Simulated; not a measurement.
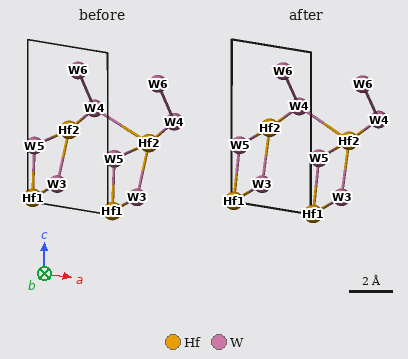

The structure of crystalline HfW₂ (a generated structure, set up in P1) (coarse preliminary run) before (left) and after (right) a relaxation, at one scale.

A ball-and-stick model of the cell of the calculation, reduced to other axes, repeated 2 × 1 × 1 with one cell outlined, seen along the b axis. Lengths and directions refer to the drawn axes.

These are results of DFT PBE, scalar-relativistic, plane waves, PAW, not measurements. Set-up: plane-wave cutoff 420 eV; k-point mesh 6 × 6 × 6; occupations gaussian; smearing width 0.2 eV; no spin polarisation; cell and atoms relaxed; force threshold 0.025 eV/Å; at most 60 steps.

What changed between the two?

The run was cut off at its time limit before the relaxation converged, so the last structure is only a point on the way. After 1 geometry step the energy has fallen by 245 meV per atom. Largest force component: 3.9 eV/Å at the start, 0.71 eV/Å at the end. The pressure goes from 2.31 to 1.03 GPa. The atom that moves furthest relative to the cell is Hf1 (0.19 Å roughly along [−3 −3 −2]). Largest moves by element: Hf 0.19 Å, W 0.13 Å. Cell: a 4.383 → 4.367 Å (−0.4 %), b 4.391 → 4.369 Å (−0.5 %), c 7.916 → 7.942 Å (+0.3 %), α 104.9° → 105.3°, β 90.8° → 90.4°, γ 119.0° → 119.7°. Volume −1.3 %. Some distances before and after: Hf1–W4 2.922 → 2.648 Å, Hf2–W4 3.080 → 2.874 Å, Hf2–W5 2.542 → 2.734 Å, Hf2–W4 (another image) 2.366 → 2.557 Å. Among the angles between lasting bonds that change: Hf1–W3–Hf2 103.7° → 113.2°, Hf1–W3–Hf1 117.4° → 108.5°, Hf1–W6–Hf2 118.3° → 110.5°. The space group stays P1 (No. 1).

Cost: the PBE cell relaxation behind this (6 atoms in its input) was stopped at its time limit after 5.2 min of wall time on one thread of Arm Neoverse V1, with a peak memory of 0.85 GiB. Command: `dft run input.yaml --threads 1 --pin off --max-ram 2048MiB --backend cpu --events-out ev --progress --plain --runs-dir out`. The host was shared, so the time is rough. The program was a development build.
